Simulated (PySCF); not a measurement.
# Excited-state calculation, with input and output: C$_{4}$H$_{6}$NPSi

C$_{4}$H$_{6}$NPSi, computed with TDDFT PBE0/def2-SVPD, vertical, gas phase, core orbitals frozen in the response (PySCF 2.14.0).

The geometry comes from this level: GFN2-xTB.

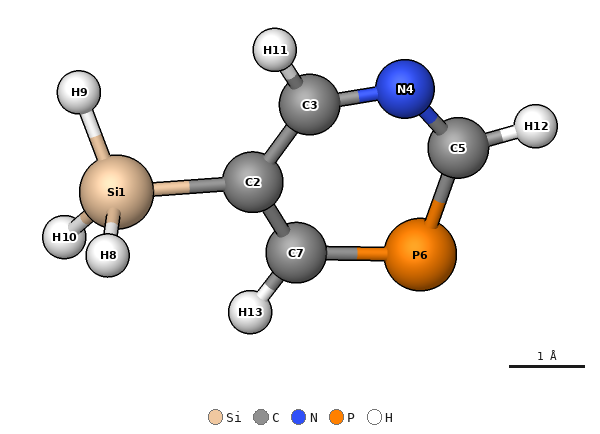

*The structure (ball-and-stick view, seen at a tilt; atoms are numbered from 1 in the order of the input).*

Input
```
{"job": {"kind": "uv", "xc": "PBE0", "basis": "def2-SVPD", "nstates": 8, "ntriplets": 3}, "charge": 0, "multiplicity": 1}
Si     2.175912    -0.192361    -0.148002
C      0.295206     0.006987    -0.078083
C     -0.443246    -0.700258     0.871544
N     -1.749347    -0.650028     1.045499
C     -2.521151     0.109455     0.308747
P     -2.058303     1.175549    -0.995413
C     -0.347644     0.869665    -0.950721
H      2.778600     0.841935     0.695665
H      2.517689    -1.527290     0.340773
H      2.601778    -0.019528    -1.537440
H      0.070211    -1.371341     1.550399
H     -3.577342     0.052288     0.557389
H      0.253248     1.405413    -1.678085
```

The first line tells a small driver script what to run in PySCF; the rest is the geometry in Å.

Machine: 1 CPU thread, shared host.

Command:
```bash
OMP_NUM_THREADS=1 python <driver script> task.json out
```

Log
```
coarse grid: 12376 points
cycle   1  E = -840.6394445670  dE =  9.557e-01  |g| = 2.713e-01  |ddm| = 6.765e+00
cycle   2  E = -840.6271376372  dE =  1.231e-02  |g| = 3.524e-01  |ddm| = 1.803e+00
cycle   3  E = -840.6585295231  dE = -3.139e-02  |g| = 6.964e-02  |ddm| = 1.065e+00
cycle   4  E = -840.6596457451  dE = -1.116e-03  |g| = 3.434e-02  |ddm| = 2.390e-01
cycle   5  E = -840.6599908322  dE = -3.451e-04  |g| = 8.901e-03  |ddm| = 8.003e-02
cycle   6  E = -840.6600104200  dE = -1.959e-05  |g| = 2.640e-03  |ddm| = 2.116e-02
cycle   7  E = -840.6600122093  dE = -1.789e-06  |g| = 7.804e-04  |ddm| = 6.270e-03
final grid: 111912 points
cycle   8  E = -840.7603121958  dE = -1.491e-05  |g| = 7.485e-03  |ddm| = 9.056e-02
cycle   9  E = -840.7602801023  dE =  3.209e-05  |g| = 1.259e-02  |ddm| = 4.327e-02
cycle  10  E = -840.7603279810  dE = -4.788e-05  |g| = 1.329e-03  |ddm| = 3.059e-02
cycle  11  E = -840.7603284889  dE = -5.078e-07  |g| = 3.421e-04  |ddm| = 3.216e-03
cycle  12  E = -840.7603285185  dE = -2.967e-08  |g| = 9.204e-05  |ddm| = 1.043e-03
cycle  13  E = -840.7603285205  dE = -1.948e-09  |g| = 5.638e-05  |ddm| = 3.398e-04
cycle  14  E = -840.7603285214  dE = -9.052e-10  |g| = 1.189e-05  |ddm| = 1.249e-04
```

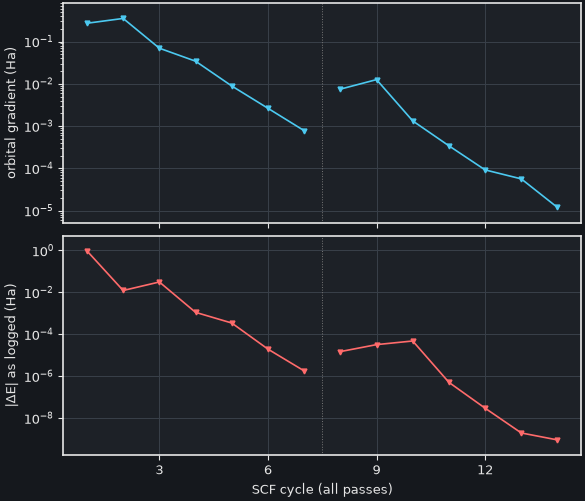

*Convergence of the self-consistent field: orbital gradient and size of the energy change against the SCF cycle. The dotted line marks the change from a coarse to the final integration grid.*

The first 7 cycles use a coarse grid, the final grid takes over at cycle 8, and the field converges after 14 cycles in all.

```
converged SCF energy = -840.7603285214

Static polarisability (au): isotropic 103.719, principal 68.383 104.864 137.912

Singlet excitations
state   eV       nm        f      main configurations
  1   3.6376    340.8   0.00334   H->L 0.99
  2   3.9287    315.6   0.00114   H->L+1 0.98
  3   4.8265    256.9   0.05551   H-1->L+1 0.51, H-1->L 0.24, H-3->L 0.18
  4   4.9933    248.3   0.00842   H-2->L 0.96
  5   5.2288    237.1   0.09368   H-1->L 0.65, H-1->L+1 0.23
  6   5.2535    236.0   0.00589   H-2->L+1 0.96
  7   6.1371    202.0   0.23229   H-3->L 0.70, H-1->L+1 0.18
  8   6.4456    192.4   0.03399   H->L+2 0.92

Triplet excitations (Tamm-Dancoff, eV): 3.2067 3.2557 3.5000
```

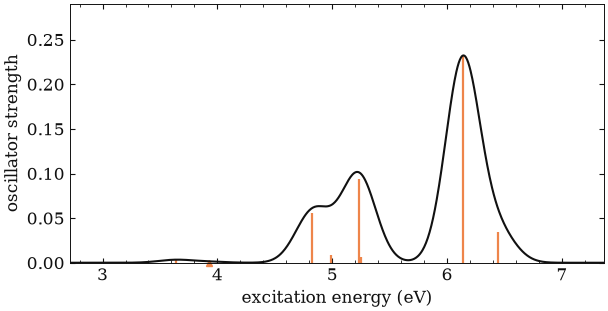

*Computed excitations as sticks (degenerate states added up, dark ones marked on the axis), with a Gaussian envelope of 0.35 eV full width at half maximum, scaled to the tallest.*

Of the 8 states the lowest lies at 3.64 eV (f = 0.003); the strongest line is at 6.14 eV, or 202 nm (f = 0.232).

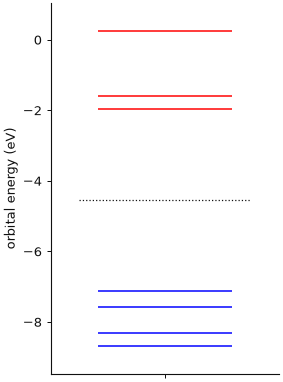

*Orbital energies near the frontier; the dotted line parts filled from empty levels, and levels within 0.02 eV of each other stand side by side.*

Highest filled −7.12 eV, lowest empty −1.96 eV, 5.16 eV apart.

Key numbers

```csv
quantity,value
outcome,converged
total energy,−840.760329 hartree
HOMO,−7.12 eV
LUMO,−1.96 eV
dipole moment,1.57 D
mean polarisability,103.72 a.u.
lowest singlet excitation,3.64 eV
wall time,82 s
peak memory,0.81 GiB
```
